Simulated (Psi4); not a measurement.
# Single-point calculation, with input and output: CH6ClNSi

- system: CH6ClNSi, SMILES C[SiH](N)Cl
- method: wB97M-V/6-31G*, RKS (Psi4 1.11)

A bond length was changed on purpose from its optimised value.

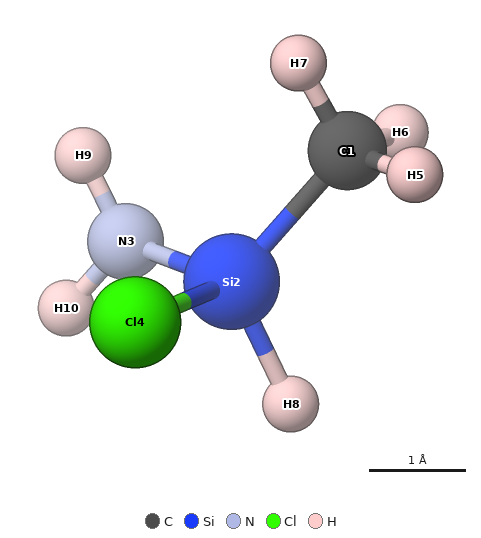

Fig. 1: The structure (ball-and-stick view, seen at a tilt; atoms are numbered from 1 in the order of the input).

## Input file (calc.py)
```python
import psi4

psi4.set_memory('2200 MB')
psi4.set_num_threads(1)
psi4.set_output_file('ch6clnsi.out', False)

geom = psi4.geometry("""
0 1
C     -1.021887     1.073549    -0.155457
Si    -0.153187    -0.524351     0.200743
N      1.103213    -0.265951     1.324943
Cl     0.594900    -1.392500    -1.900800
H     -1.817587     0.922749    -0.887457
H     -1.457087     1.482949     0.759143
H     -0.324487     1.807549    -0.567257
H     -1.034087    -1.576251     0.756743
H      1.749913     0.495849     1.191743
H      1.565113    -1.055451     1.747943
symmetry c1
no_reorient
no_com
""")

psi4.set_options({
    'basis': '6-31G*',
    'puream': True,
    'e_convergence': 1e-09,
    'd_convergence': 1e-08,
    'scf_type': 'pk',
    'dft_radial_points': 99,
    'dft_spherical_points': 590,
})

e_tot = psi4.energy("wb97m-v", molecule=geom)
print(f'total energy {e_tot:.8f} hartree = {e_tot * 27.211386:.5f} eV')
for k, v in sorted(psi4.core.scalar_variables().items()):
    print(f'{k:45s} {v:18.10f}')
```

Command:
```bash
python calc.py
```

## The program's output
```
Psi4 1.11 release

   => Loading Basis Set <=

    Name: 6-31G*
    Role: ORBITAL
    Keyword: BASIS

         ---------------------------------------------------------
                                   SCF
                              RKS Reference
                        1 Threads,   2098 MiB Core
         ---------------------------------------------------------

  ==> Geometry <==

    Molecular point group: c1
    Full point group: C1

    Geometry (in Angstrom), charge = 0, multiplicity = 1:

       Center              X                  Y                   Z               Mass
    ------------   -----------------  -----------------  -----------------  -----------------
         C           -1.021887000000     1.073549000000    -0.155457000000    12.000000000000
         SI          -0.153187000000    -0.524351000000     0.200743000000    27.976926534650
         N            1.103213000000    -0.265951000000     1.324943000000    14.003074004430
         CL           0.594900000000    -1.392500000000    -1.900800000000    34.968852682000
         H           -1.817587000000     0.922749000000    -0.887457000000     1.007825032230
         H           -1.457087000000     1.482949000000     0.759143000000     1.007825032230
         H           -0.324487000000     1.807549000000    -0.567257000000     1.007825032230
         H           -1.034087000000    -1.576251000000     0.756743000000     1.007825032230
         H            1.749913000000     0.495849000000     1.191743000000     1.007825032230
         H            1.565113000000    -1.055451000000     1.747943000000     1.007825032230

  Running in c1 symmetry.

  Rotational constants: A =      0.18515  B =      0.07074  C =      0.05626 [cm^-1]
  Rotational constants: A =   5550.68671  B =   2120.65091  C =   1686.57270 [MHz]
  Nuclear repulsion =  210.288818347576694

  Charge       = 0
  Multiplicity = 1
  Electrons    = 50
  Nalpha       = 25
  Nbeta        = 25

  ==> Algorithm <==

  SCF Algorithm Type is PK.
  DIIS enabled.
  MOM disabled.
  Fractional occupation disabled.
  Guess Type is SAD.
  Energy threshold   = 1.00e-09
  Density threshold  = 1.00e-08
  Integral threshold = 1.00e-12

  ==> Primary Basis <==

  Basis Set: 6-31G*
    Blend: 6-31G*
    Number of shells: 40
    Number of basis functions: 76
    Number of Cartesian functions: 80
    Spherical Harmonics?: true
    Max angular momentum: 2

  ==> DFT Potential <==

   => LibXC <=

    Version 7.1.2

   => Composite Functional: WB97M-V <=

    wB97M-V Hyb-GGA Exchange-Correlation Functional

    Deriv               =              1
    GGA                 =           TRUE
    Meta                =           TRUE

    Exchange Hybrid     =           TRUE
    MP2 Hybrid          =          FALSE

   => Exchange-Correlation Functionals <=

    1.0000   wB97M-V exchange-correlation functional

   => Exact (HF) Exchange <=

    0.8500            HF,LR [omega = 0.3000]
    0.1500               HF

   => LibXC Density Thresholds  <==

    XC_HYB_MGGA_XC_WB97M_V:  1.00E-13

   => VV10 Non-Local Parameters <=

    VV10 B              =     6.0000E+00
    VV10 C              =     1.0000E-02

   => Molecular Quadrature <=

    Radial Scheme          =       TREUTLER
    Pruning Scheme         =           NONE
    Nuclear Scheme         =       TREUTLER

    Blocking Scheme        =         OCTREE
    BS radius alpha        =              1
    Pruning alpha          =              1
    Radial Points          =             99
    Spherical Points       =            590
    Total Points           =         551242
    Total Blocks           =           3909
    Max Points             =            256
    Max Functions          =             74
    Weights Tolerance      =       1.00E-15

  ==> Integral Setup <==

  Using in-core PK algorithm.
   Calculation information:
      Number of atoms:                  10
      Number of AO shells:              40
      Number of primitives:            108
      Number of atomic orbitals:        80
      Number of basis functions:        76

      Integral cutoff                 1.00e-12
      Number of threads:                 1

  Performing in-core PK
  Using 12846603 doubles for integral storage.
  We computed 299018 shell quartets total.
  Whereas there are 336610 unique shell quartets.

  Computing range-separated integrals for PK
  We computed 299018 wK shell quartets total.
  Whereas there are 336610 wK unique shell quartets.

  ==> DiskJK: Disk-Based J/K Matrices <==

    J tasked:                  Yes
    K tasked:                  Yes
    wK tasked:                 Yes
    Omega:               3.000E-01
    Memory [MiB]:              254
    Schwarz Cutoff:          1E-12

  Cached 50.0% of DFT collocation blocks in 1.191 [GiB].

  Minimum eigenvalue in the overlap matrix is 1.4162481669E-02.
  Reciprocal condition number of the overlap matrix is 2.9657497804E-03.
    Using symmetric orthogonalization.

  ==> Pre-Iterations <==

  SCF Guess: Superposition of Atomic Densities via on-the-fly atomic UHF (no occupation information).

   -------------------------
    Irrep   Nso     Nmo
   -------------------------
     A         76      76
   -------------------------
    Total      76      76
   -------------------------

  ==> Iterations <==

                        Total Energy        Delta E     RMS |[F,P]|

   @RKS iter SAD:  -845.30176956858418   -8.45302e+02   0.00000e+00
   @RKS iter   1:  -845.88551685010611   -5.83747e-01   8.73014e-03 DIIS/ADIIS
   @RKS iter   2:  -845.95714260557747   -7.16258e-02   7.35730e-03 DIIS/ADIIS
   @RKS iter   3:  -846.09722834240029   -1.40086e-01   7.83962e-04 DIIS/ADIIS
   @RKS iter   4:  -846.09893276271896   -1.70442e-03   2.55092e-04 DIIS/ADIIS
   @RKS iter   5:  -846.09916046275634   -2.27700e-04   4.95174e-05 DIIS
   @RKS iter   6:  -846.09917002793929   -9.56518e-06   1.30037e-05 DIIS
   @RKS iter   7:  -846.09917080773425   -7.79795e-07   3.66438e-06 DIIS
   @RKS iter   8:  -846.09917087833378   -7.05995e-08   9.38973e-07 DIIS
   @RKS iter   9:  -846.09917088589373   -7.55995e-09   2.66833e-07 DIIS
   @RKS iter  10:  -846.09917088660529   -7.11566e-10   7.04512e-08 DIIS
   @RKS iter  11:  -846.09917088666418   -5.88898e-11   1.52403e-08 DIIS
   @RKS iter  12:  -846.09917088666714   -2.95586e-12   3.55337e-09 DIIS
  Energy and wave function converged.

  ==> Post-Iterations <==

   Electrons on quadrature grid:
      Ntotal   =   49.9999995314 ; deviation = -4.686e-07

    Orbital Energies [Eh]
    ---------------------

    Doubly Occupied:

       1A   -101.816561     2A    -66.461068     3A    -14.522216
       4A    -10.350190     5A     -9.593598     6A     -7.296633
       7A     -7.291276     8A     -7.291200     9A     -5.492966
      10A     -3.808544    11A     -3.805932    12A     -3.804848
      13A     -0.997896    14A     -0.879216    15A     -0.834795
      16A     -0.646710    17A     -0.620384    18A     -0.535120
      19A     -0.528881    20A     -0.494617    21A     -0.446436
      22A     -0.442503    23A     -0.385820    24A     -0.374436
      25A     -0.369983

    Virtual:

      26A      0.077174    27A      0.108433    28A      0.135010
      29A      0.185118    30A      0.192267    31A      0.205943
      32A      0.224083    33A      0.237820    34A      0.242623
      35A      0.307888    36A      0.358580    37A      0.406248
      38A      0.436892    39A      0.520820    40A      0.552583
      41A      0.563535    42A      0.647276    43A      0.653923
      44A      0.673813    45A      0.716810    46A      0.733160
      47A      0.795102    48A      0.812318    49A      0.829956
      50A      0.876840    51A      0.914395    52A      0.955555
      53A      0.961361    54A      0.991388    55A      1.003637
      56A      1.016585    57A      1.026038    58A      1.031044
      59A      1.051608    60A      1.063904    61A      1.096008
      62A      1.114493    63A      1.200133    64A      1.247528
      65A      1.277033    66A      1.389615    67A      1.758203
      68A      1.794749    69A      1.852251    70A      1.912115
      71A      2.215709    72A      2.245214    73A      2.313351
      74A      2.321364    75A      2.454848    76A      2.488066

    Final Occupation by Irrep:
              A
    DOCC [    25 ]
    NA   [    25 ]
    NB   [    25 ]

  @RKS Final Energy:  -846.09917088666714

   => Energetics <=

    Nuclear Repulsion Energy =            210.2888183475766937
    One-Electron Energy =               -1584.7059391666352894
    Two-Electron Energy =                 575.9991311822353737
    DFT Exchange-Correlation Energy =     -47.8840714987700977
    Empirical Dispersion Energy =           0.0000000000000000
    VV10 Nonlocal Energy =                  0.2028902489263732
    Total Energy =                       -846.0991708866671388

Computation Completed

Properties will be evaluated at   0.000000,   0.000000,   0.000000 [a0]

Properties computed using the SCF density matrix

 Multipole Moments:

 ------------------------------------------------------------------------------------
     Multipole            Electronic (a.u.)      Nuclear  (a.u.)        Total (a.u.)
 ------------------------------------------------------------------------------------

 L = 1.  Multiply by 2.5417464519 to convert [e a0] to [Debye]
 Dipole X            :        -15.5713107           15.5744216            0.0031109
 Dipole Y            :         46.8577173          -46.0268933            0.8308240
 Dipole Z            :         35.6730591          -34.3183354            1.3547237
 Magnitude           :                                                    1.5891993

 ------------------------------------------------------------------------------------

	total time  =        204 seconds =       3.40 minutes
```

## Standard output
```
total energy -846.09917089 hartree = -23023.53113 eV
CURRENT ENERGY                                   -846.0991708867
CURRENT REFERENCE ENERGY                         -846.0991708867
DD SOLVATION ENERGY                                 0.0000000000
DFT FUNCTIONAL TOTAL ENERGY                      -846.0991708867
DFT TOTAL ENERGY                                 -846.0991708867
DFT VV10 ENERGY                                     0.2028902489
DFT XC ENERGY                                     -47.8840714988
GRID ELECTRONS ALPHA                               24.9999997657
GRID ELECTRONS BETA                                24.9999997657
GRID ELECTRONS TOTAL                               49.9999995314
NUCLEAR REPULSION ENERGY                          210.2888183476
ONE-ELECTRON ENERGY                             -1584.7059391666
PCM POLARIZATION ENERGY                             0.0000000000
PE ENERGY                                           0.0000000000
SCF ITERATION ENERGY                             -846.0991708867
SCF ITERATIONS                                     12.0000000000
SCF TOTAL ENERGY                                 -846.0991708867
TWO-ELECTRON ENERGY                               575.9991311822
XC GRID RADIAL POINTS                              99.0000000000
XC GRID SPHERICAL POINTS                          590.0000000000
XC GRID TOTAL POINTS                           551242.0000000000
```

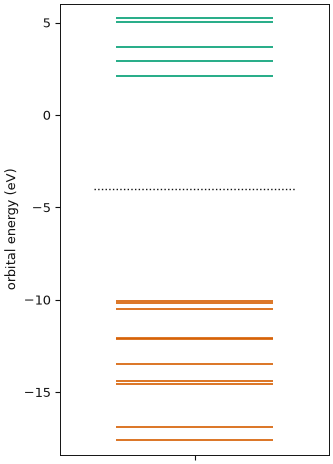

Fig. 2: Orbital energies near the frontier; the dotted line parts filled from empty levels, and levels within 0.02 eV of each other stand side by side. Highest filled −10.07 eV, lowest empty 2.10 eV, 12.17 eV apart.

## Key numbers

- outcome: converged
- total energy: −846.099171 hartree
- basis functions: 76
- HOMO: −10.07 eV
- LUMO: 2.10 eV
- dipole moment: 4.04 D
- hardware: 1 thread of Intel Xeon @ 2.90GHz (Ice Lake), 64 GiB of memory available, shared host
- wall time: 3.4 min
- peak memory: 1.6 GiB
